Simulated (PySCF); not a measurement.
# AtCl (charge +1, doublet): what the fields show

```yaml
atoms:
  - { symbol: At, position_ang: [0.0000, 0.0000, -0.3402] }
  - { symbol: Cl, position_ang: [0.0000, 0.0000, 2.0428] }
```

Core potentials replace the inner electrons of At.

Level of theory: PBE0/def2-SVP, non-relativistic Hamiltonian with scalar-relativistic core potentials where named, at a bond length of 2.383 Å (PySCF).

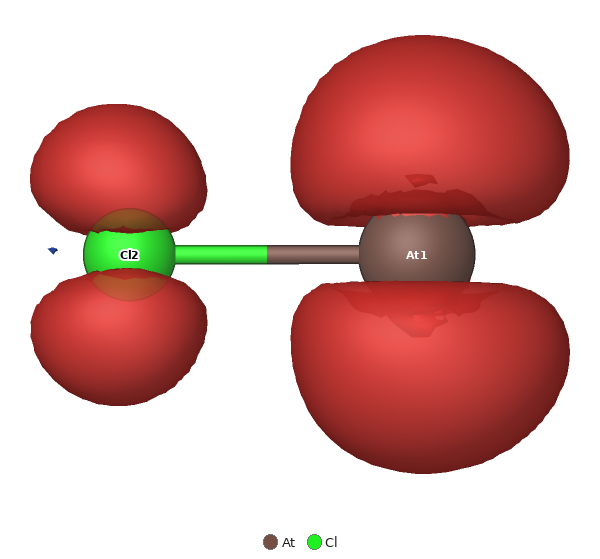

Figure 1. Isosurfaces of the spin density (α minus β) at +0.02 (red) and −0.02 e/Å³ (blue), seen from one side.

### Where is the unpaired spin?

The unpaired spin (1 electron) lies mostly on At1 (about 0.8) and Cl2 (about 0.2), in electrons by Hirshfeld's partition.

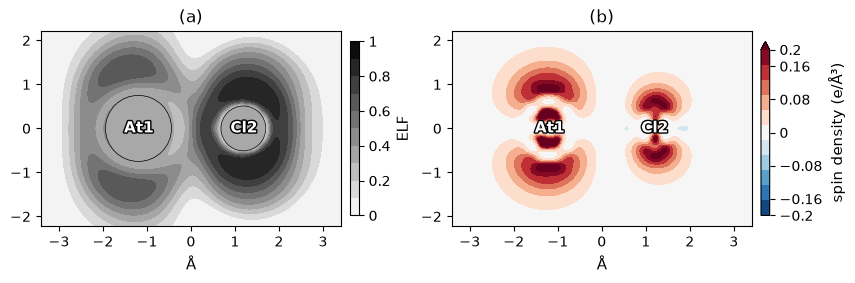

Figure 2. (a) ELF; (b) spin density (α minus β) on a plane that holds the molecular axis. Grey discs cover the atomic cores in the ELF map.

### What do the fields say about this system?

Atoms in the plane: At and Cl. At–Cl (2.38 Å): the ELF peaks at about 0.75 in the valence shell of Cl, 0.9 Å from its nucleus, and drops to about 0.25 between the two atoms. The ELF also peaks beside Cl2, away from the bonds: non-bonding electrons, paired or unpaired.
